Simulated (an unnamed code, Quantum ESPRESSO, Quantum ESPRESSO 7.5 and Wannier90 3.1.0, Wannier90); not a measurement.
# Ballistic channels from Wannier functions: zigzag Nb chain, bond 2.35 Å, width 1.2 Å

Aim: a Wannier model and the conductance steps that follow from it, for this wire: zigzag Nb chain, bond 2.35 Å, width 1.2 Å.

Method: plane-wave DFT, LDA, GBRV ultrasoft pseudopotentials (cross-check by the unnamed code with PAW datasets), in Quantum ESPRESSO 7.5 and Wannier90 3.1.0.

**1. The starting structure**

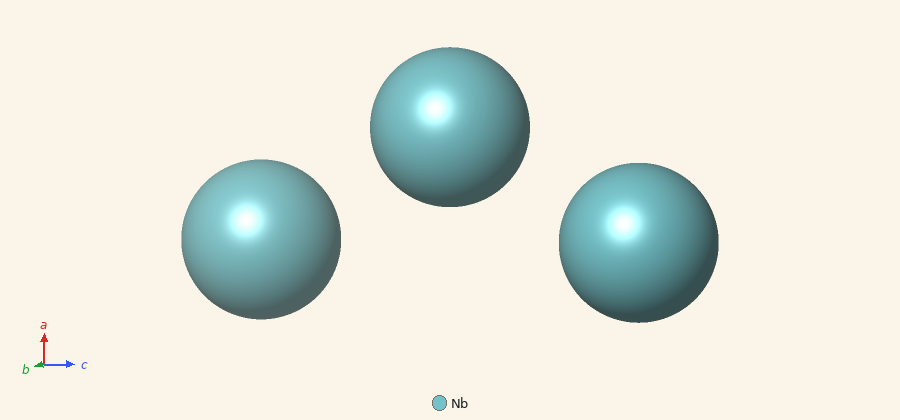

The cell as given, from the side, with the c axis across the page (niobium teal). Some periodic images of atoms are drawn too.

The cell holds 2 atoms: 2 Nb. Cell: a = 9.000 Å, b = 8.000 Å, c = 4.041 Å, α = 90.0°, β = 90.0°, γ = 90.0°. Vacuum lies along a and b. The structure's axis is c.

As a file:

```cif
data_structure
_symmetry_space_group_name_H-M 'P 1'
_symmetry_Int_Tables_number 1
_cell_length_a 9.0000
_cell_length_b 8.0000
_cell_length_c 4.0410
_cell_angle_alpha 90.000
_cell_angle_beta 90.000
_cell_angle_gamma 90.000
_cell_volume 290.95
loop_
_atom_site_label
_atom_site_type_symbol
_atom_site_fract_x
_atom_site_fract_y
_atom_site_fract_z
_atom_site_occupancy
Nb1 Nb 0.93333 0.00000 0.00000 1
Nb2 Nb 0.06667 0.00000 0.50000 1
```

**2. SCF with pw.x**

scf.in reads:

```
&control
  prefix = 'scf'
  outdir = './out'
  pseudo_dir = './pseudo'
  calculation = 'scf'
  tprnfor = .true.
/
&system
  ibrav = 0
  nat = 2
  ntyp = 1
  ecutwfc = 34
  ecutrho = 170
  occupations = 'smearing'
  smearing = 'mv'
  degauss = 0.005
/
&electrons
  conv_thr = 1e-07
  mixing_beta = 0.4
  electron_maxstep = 120
  mixing_mode = 'local-TF'
/
ATOMIC_SPECIES
  Nb  92.9064  nb_lda_v1.uspp.F.UPF
CELL_PARAMETERS angstrom
  9.00000000000000 0.00000000000000 0.00000000000000
  0.00000000000000 8.00000000000000 0.00000000000000
  0.00000000000000 0.00000000000000 4.04103947023535
ATOMIC_POSITIONS crystal
  Nb  -0.066666666700 0.000000000000 0.000000000000
  Nb  0.066666666700 0.000000000000 0.500000000000
K_POINTS automatic
  1 1 16 0 0 0
```

Started as:

```
$ OMP_NUM_THREADS=1 mpirun -n 2 pw.x -nk 1 -in scf.in > scf.out
```

What it wrote:

```text
Program PWSCF v.7.5 starts
[citation notice left out]

     Parallel version (MPI & OpenMP), running on       2 processor cores
     Number of MPI processes:                 2
     Threads/MPI process:                     1

     MPI processes distributed on     1 nodes
[...]
Current dimensions of program PWSCF are:
     Max number of different atomic species (ntypx) = 10
     Max number of k-points (npk) =  40000
     Max angular momentum in pseudopotentials (lmaxx) =  4
     Message from routine setup:
     using ibrav=0 with symmetry is DISCOURAGED, use correct ibrav instead

     R & G space division:  proc/nbgrp/npool/nimage =       2
     Subspace diagonalization in iterative solution of the eigenvalue problem:
     a serial algorithm will be used

     Parallelization info
     --------------------
     sticks:   dense  smooth     PW     G-vecs:    dense   smooth      PW
     Min        1744    1393    395                36755    26291    4032
     Max        1745    1394    396                36756    26292    4033
     Sum        3489    2787    791                73511    52583    8065

     Using Slab Decomposition

     bravais-lattice index     =            0
     lattice parameter (alat)  =      17.0075  a.u.
     unit-cell volume          =    1963.4606 (a.u.)^3
     number of atoms/cell      =            2
     number of atomic types    =            1
     number of electrons       =        26.00
     number of Kohn-Sham states=           17
     kinetic-energy cutoff     =      34.0000  Ry
     charge density cutoff     =     170.0000  Ry
     scf convergence threshold =      1.0E-07
     mixing beta               =       0.4000
     number of iterations used =            8  local-TF  mixing
     Exchange-correlation= SLA  PZ   NOGX NOGC
                           (   1   1   0   0   0   0   0)

     celldm(1)=  17.007535  celldm(2)=   0.000000  celldm(3)=   0.000000
     celldm(4)=   0.000000  celldm(5)=   0.000000  celldm(6)=   0.000000

     crystal axes: (cart. coord. in units of alat)
               a(1) = (   1.000000   0.000000   0.000000 )
               a(2) = (   0.000000   0.888889   0.000000 )
               a(3) = (   0.000000   0.000000   0.449004 )

     reciprocal axes: (cart. coord. in units 2 pi/alat)
               b(1) = (  1.000000  0.000000  0.000000 )
               b(2) = (  0.000000  1.125000  0.000000 )
               b(3) = (  0.000000  0.000000  2.227150 )

     PseudoPot. # 1 for Nb read from file:
     ./pseudo/nb_lda_v1.uspp.F.UPF
     Pseudo is Ultrasoft + core correction, Zval = 13.0
     Generated by new atomic code, or converted to UPF format
     Using radial grid of  887 points,  6 beta functions with:
                l(1) =   0
                l(2) =   0
                l(3) =   1
                l(4) =   1
                l(5) =   2
                l(6) =   2
     Q(r) pseudized with  6 coefficients,  rinner =    1.000   1.000   1.000
                                                       1.000   1.000

     atomic species   valence    mass     pseudopotential
     Nb               13.00    92.90640     Nb( 1.00)

      8 Sym. Ops., with inversion, found ( 4 have fractional translation)

   Cartesian axes

     site n.     atom                  positions (alat units)
         1        Nb     tau(   1) = (  -0.0666667   0.0000000   0.0000000  )
         2        Nb     tau(   2) = (   0.0666667   0.0000000   0.2245022  )

     number of k points=     9  Marzari-Vanderbilt smearing, width (Ry)=  0.0050
                       cart. coord. in units 2pi/alat
        k(    1) = (   0.0000000   0.0000000   0.0000000), wk =   0.1250000
        k(    2) = (   0.0000000   0.0000000   0.1391969), wk =   0.2500000
        k(    3) = (   0.0000000   0.0000000   0.2783937), wk =   0.2500000
        k(    4) = (   0.0000000   0.0000000   0.4175906), wk =   0.2500000
        k(    5) = (   0.0000000   0.0000000   0.5567874), wk =   0.2500000
        k(    6) = (   0.0000000   0.0000000   0.6959843), wk =   0.2500000
        k(    7) = (   0.0000000   0.0000000   0.8351812), wk =   0.2500000
        k(    8) = (   0.0000000   0.0000000   0.9743780), wk =   0.2500000
        k(    9) = (   0.0000000   0.0000000  -1.1135749), wk =   0.1250000

     Dense  grid:    73511 G-vectors     FFT dimensions: (  72,  64,  32)

     Smooth grid:    52583 G-vectors     FFT dimensions: (  64,  60,  30)

     Estimated max dynamical RAM per process >     138.49 MB

     Estimated total dynamical RAM >     276.98 MB

     Check: negative core charge=   -0.000002

     Initial potential from superposition of free atoms

     starting charge      25.9957, renormalised to      26.0000

     negative rho (up, down):  3.111E-03 0.000E+00
     Starting wfcs are   26 randomized atomic wfcs

     total cpu time spent up to now is        0.5 secs

     per-process dynamical memory:    33.1 Mb

     Self-consistent Calculation

     iteration #  1     ecut=    34.00 Ry     beta= 0.40
     Davidson diagonalization with overlap
     ethr =  1.00E-02,  avg # of iterations =  2.0

     negative rho (up, down):  9.598E-04 0.000E+00

     total cpu time spent up to now is        1.4 secs

     total energy              =    -235.60577133 Ry
     estimated scf accuracy    <       0.32216921 Ry

     iteration #  2     ecut=    34.00 Ry     beta= 0.40
[...]
negative rho (up, down):  2.261E-05 0.000E+00

[...]
total energy              =    -235.49980301 Ry
     estimated scf accuracy    <       0.20427633 Ry

     iteration #  3     ecut=    34.00 Ry     beta= 0.40
[...]
negative rho (up, down):  7.744E-05 0.000E+00

[...]
total energy              =    -235.53917774 Ry
     estimated scf accuracy    <       0.02801679 Ry

     iteration #  4     ecut=    34.00 Ry     beta= 0.40
[...]
negative rho (up, down):  1.019E-04 0.000E+00

[...]
total energy              =    -235.54201242 Ry
     estimated scf accuracy    <       0.01314988 Ry

     iteration #  5     ecut=    34.00 Ry     beta= 0.40
[...]
negative rho (up, down):  1.629E-04 0.000E+00

[...]
total energy              =    -235.54184898 Ry
     estimated scf accuracy    <       0.00465242 Ry

     iteration #  6     ecut=    34.00 Ry     beta= 0.40
[...]
negative rho (up, down):  7.372E-04 0.000E+00

[...]
total energy              =    -235.54184810 Ry
     estimated scf accuracy    <       0.00123902 Ry

     iteration #  7     ecut=    34.00 Ry     beta= 0.40
[...]
negative rho (up, down):  1.581E-03 0.000E+00

[...]
total energy              =    -235.54225343 Ry
     estimated scf accuracy    <       0.00087161 Ry

     iteration #  8     ecut=    34.00 Ry     beta= 0.40
[...]
negative rho (up, down):  2.799E-03 0.000E+00

[...]
total energy              =    -235.54235444 Ry
     estimated scf accuracy    <       0.00006926 Ry

     iteration #  9     ecut=    34.00 Ry     beta= 0.40
[...]
negative rho (up, down):  2.869E-03 0.000E+00

[...]
total energy              =    -235.54237598 Ry
     estimated scf accuracy    <       0.00001060 Ry

     iteration # 10     ecut=    34.00 Ry     beta= 0.40
[...]
negative rho (up, down):  3.068E-03 0.000E+00

[...]
total energy              =    -235.54237445 Ry
     estimated scf accuracy    <       0.00000790 Ry

     iteration # 11     ecut=    34.00 Ry     beta= 0.40
[...]
negative rho (up, down):  3.089E-03 0.000E+00

[...]
total energy              =    -235.54237542 Ry
     estimated scf accuracy    <       0.00000029 Ry

     iteration # 12     ecut=    34.00 Ry     beta= 0.40
[...]
negative rho (up, down):  3.098E-03 0.000E+00

[...]
End of self-consistent calculation

          k = 0.0000 0.0000 0.0000 (  6545 PWs)   bands (ev):

   -55.8711 -55.1126 -33.0195 -32.1727 -31.9091 -31.5586 -31.3353 -30.1600
    -3.1608  -2.6250  -2.2457  -1.8251  -1.1885  -0.7567  -0.6297   0.0297
     0.7186

          k = 0.0000 0.0000 0.1392 (  6563 PWs)   bands (ev):

   -55.8642 -55.1203 -33.0175 -32.1854 -31.9038 -31.5377 -31.3410 -30.1674
    -3.1078  -2.7241  -2.2805  -1.8076  -1.0702  -0.8061  -0.5498   0.0878
     0.5190

          k = 0.0000 0.0000 0.2784 (  6560 PWs)   bands (ev):

   -55.8437 -55.1431 -33.0100 -32.2226 -31.8879 -31.4772 -31.3578 -30.1902
    -2.9505  -2.9353  -2.3616  -1.7610  -0.9456  -0.8143  -0.3358   0.0743
     0.2588

          k = 0.0000 0.0000 0.4176 (  6552 PWs)   bands (ev):

   -55.8103 -55.1799 -32.9944 -32.2812 -31.8620 -31.3849 -31.3829 -30.2293
    -3.1478  -2.6936  -2.4475  -1.7126  -1.1518  -0.5495  -0.4208  -0.0383
     0.4877

          k = 0.0000 0.0000 0.5568 (  6560 PWs)   bands (ev):

   -55.7651 -55.2290 -32.9676 -32.3569 -31.8271 -31.4214 -31.2628 -30.2861
    -3.3069  -2.5080  -2.3467  -1.7554  -1.3953  -0.7910  -0.3200   0.2974
     0.5905

          k = 0.0000 0.0000 0.6960 (  6560 PWs)   bands (ev):

   -55.7095 -55.2885 -32.9271 -32.4443 -31.7844 -31.4657 -31.1260 -30.3616
    -3.3876  -2.5269  -2.0484  -1.8945  -1.6489  -0.8635  -0.1358   0.4858
     0.6325

[...]
the Fermi energy is    -0.8663 ev

!    total energy              =    -235.54237557 Ry
     estimated scf accuracy    <       0.00000006 Ry
     smearing contrib. (-TS)   =      -0.00017591 Ry
     internal energy E=F+TS    =    -235.54219966 Ry

     The total energy is F=E-TS. E is the sum of the following terms:
     one-electron contribution =    -346.06911355 Ry
     hartree contribution      =     168.53682329 Ry
     xc contribution           =     -36.29518082 Ry
     ewald contribution        =     -21.71472859 Ry

     convergence has been achieved in  12 iterations

     negative rho (up, down):  3.098E-03 0.000E+00

     Forces acting on atoms (cartesian axes, Ry/au):

     atom    1 type  1   force =     0.00255367    0.00000000    0.00000000
     atom    2 type  1   force =    -0.00255367    0.00000000    0.00000000

     Total force =     0.003611     Total SCF correction =     0.001247
     SCF correction compared to forces is large: reduce conv_thr to get better values

[...]
=------------------------------------------------------------------------------=
   JOB DONE.
=------------------------------------------------------------------------------=
```

Elapsed: 11 s, on 2 MPI ranks of Arm Neoverse V2, shared host; peak memory 0.36 GiB.

This step gave:

| Quantity | Value |
| --- | --- |
| free energy | -3204.7173 eV |
| Fermi energy | -0.8663 eV |

The program's own clock; routines nest. Time by routine:

```csv
routine,wall time (s),calls
PWSCF,10.88,1
electrons,10.14,1
c_bands,5.36,12
cegterg,5.11,108
h_psi,4.14,418
fftw,3.96,11234
vloc_psi,3.66,418
sum_band,2.24,12
newd,1.36,13
mix_rho,1.22,12
ffts,0.64,1232
init_run,0.48,1
calbec,0.35,562
wfcinit,0.27,1
```

The run needed 12 iterations to bring the estimated error under 1e-07 Ry; the largest force on any atom, held or free, is 0.07 eV/Å.

**3. Full uniform mesh without symmetry**

Wannier90 needs the states on a whole uniform mesh, listed point by point, without symmetry.

nscf.in is the input of step 2 with these lines changed:

```diff
@@ -1,7 +1,6 @@
 &control
-  prefix = 'scf'
+  prefix = 'nscf'
   outdir = './out'
   pseudo_dir = './pseudo'
-  calculation = 'scf'
-  tprnfor = .true.
+  calculation = 'nscf'
 /
@@ -16,5 +15,8 @@
   degauss = 0.005
+  nosym = .true.
+  noinv = .true.
+  nbnd = 37
 /
 &electrons
-  conv_thr = 1e-07
+  conv_thr = 1e-09
   mixing_beta = 0.4
@@ -22,2 +24,3 @@
   mixing_mode = 'local-TF'
+  diago_full_acc = .true.
 /
@@ -32,3 +35,11 @@
   Nb  0.066666666700 0.000000000000 0.500000000000
-K_POINTS automatic
-  1 1 16 0 0 0
+K_POINTS crystal
+8
+  0.0000000000 0.0000000000 0.0000000000 0.125
+  0.0000000000 0.0000000000 0.1250000000 0.125
+  0.0000000000 0.0000000000 0.2500000000 0.125
+  0.0000000000 0.0000000000 0.3750000000 0.125
+  0.0000000000 0.0000000000 0.5000000000 0.125
+  0.0000000000 0.0000000000 0.6250000000 0.125
+  0.0000000000 0.0000000000 0.7500000000 0.125
+  0.0000000000 0.0000000000 0.8750000000 0.125
```

Started as:

```
$ cp -r out/scf.save out/nscf.save
$ cp out/scf.xml out/nscf.xml
$ OMP_NUM_THREADS=1 mpirun -n 2 pw.x -nk 1 -in nscf.in > nscf.out
```

What it wrote:

```text
[banner, memory and clock lines left out]
Program PWSCF v.7.5 starts
[citation notice left out]

[...]
bravais-lattice index     =            0
     lattice parameter (alat)  =      17.0075  a.u.
     unit-cell volume          =    1963.4606 (a.u.)^3
     number of atoms/cell      =            2
     number of atomic types    =            1
     number of electrons       =        26.00
     number of Kohn-Sham states=           37
     kinetic-energy cutoff     =      34.0000  Ry
     charge density cutoff     =     170.0000  Ry
     Exchange-correlation= SLA  PZ   NOGX NOGC
                           (   1   1   0   0   0   0   0)

[...]
PseudoPot. # 1 for Nb read from file:
     ./pseudo/nb_lda_v1.uspp.F.UPF
     Pseudo is Ultrasoft + core correction, Zval = 13.0
     Generated by new atomic code, or converted to UPF format
     Using radial grid of  887 points,  6 beta functions with:
                l(1) =   0
                l(2) =   0
                l(3) =   1
                l(4) =   1
                l(5) =   2
                l(6) =   2
     Q(r) pseudized with  6 coefficients,  rinner =    1.000   1.000   1.000
                                                       1.000   1.000

     atomic species   valence    mass     pseudopotential
     Nb               13.00    92.90640     Nb( 1.00)

     No symmetry found

[...]
number of k points=     8  Marzari-Vanderbilt smearing, width (Ry)=  0.0050
[...]
Dense  grid:    73511 G-vectors     FFT dimensions: (  72,  64,  32)

     Smooth grid:    52583 G-vectors     FFT dimensions: (  64,  60,  30)

     Check: negative core charge=   -0.000002

     The potential is recalculated from file :
     ./out/nscf.save/charge-density

     negative rho (up, down):  3.098E-03 0.000E+00
     Starting wfcs are   26 randomized atomic wfcs +   11 random wfcs

     Band Structure Calculation
     Davidson diagonalization with overlap

     ethr =  3.85E-12,  avg # of iterations = 50.2

     End of band structure calculation

          k = 0.0000 0.0000 0.0000 (  6545 PWs)   bands (ev):

   -55.8726 -55.1140 -33.0214 -32.1737 -31.9106 -31.5597 -31.3367 -30.1616
    -3.1620  -2.6263  -2.2475  -1.8264  -1.1898  -0.7580  -0.6307   0.0296
     0.7177   0.8469   1.3924   1.5469   2.4679   2.8750   3.3540   4.4980
     4.5910   4.8074   5.0086   6.9373   7.4199   7.4970   8.3887   9.4303
     9.5355   9.6557   9.7054   9.9555   9.9901

          k = 0.0000 0.0000 0.2784 (  6560 PWs)   bands (ev):

   -55.8451 -55.1444 -33.0118 -32.2236 -31.8894 -31.4783 -31.3592 -30.1917
    -2.9516  -2.9367  -2.3634  -1.7624  -0.9469  -0.8154  -0.3369   0.0731
     0.2586   0.8997   1.3535   1.7347   2.7278   3.0643   3.4687   4.6065
     4.7240   4.8981   5.1322   5.9855   7.4916   7.5202   8.5398   8.6240
     8.8033   8.9899   9.6761   9.6874   9.9821

[...]
the Fermi energy is    -0.8274 ev
     (compare with:    -0.8663 eV, computed in scf)

[...]
```

Wall time 12 s (2 MPI ranks); peak memory 0.14 GiB.

Numbers from this step:

| Quantity | Value |
| --- | --- |
| Fermi energy | -0.8274 eV |

The program's own clock; routines nest. Time by routine:

```csv
routine,wall time (s),calls
PWSCF,11.64,1
electrons,11.33,1
c_bands,11.33,1
cegterg,10.97,25
h_psi,6.7,435
vloc_psi,5.98,435
fftw,5.43,14764
cdiaghg,0.54,410
h_psi:calbec,0.35,435
calbec,0.35,435
add_vuspsi,0.34,435
s_psi,0.33,435
init_run,0.22,1
newd,0.11,1
```

[end of part 1 of 5]

[Logs are printed without paths, hosts, clocks, repeated set-up lines and the standing remarks that a program may print on its own settings, such as how far it seeks lower states.]

[Hosts, paths, dates, database ids (printed as entryN), source tags and the programs' standing remarks are cut or masked in the printed files.]

[Maps of the electrostatic potential energy from the unnamed code leave out the sawtooth potential of an applied field or a dipole correction, so their vacuum need not be flat; planar profiles and work functions include it.]
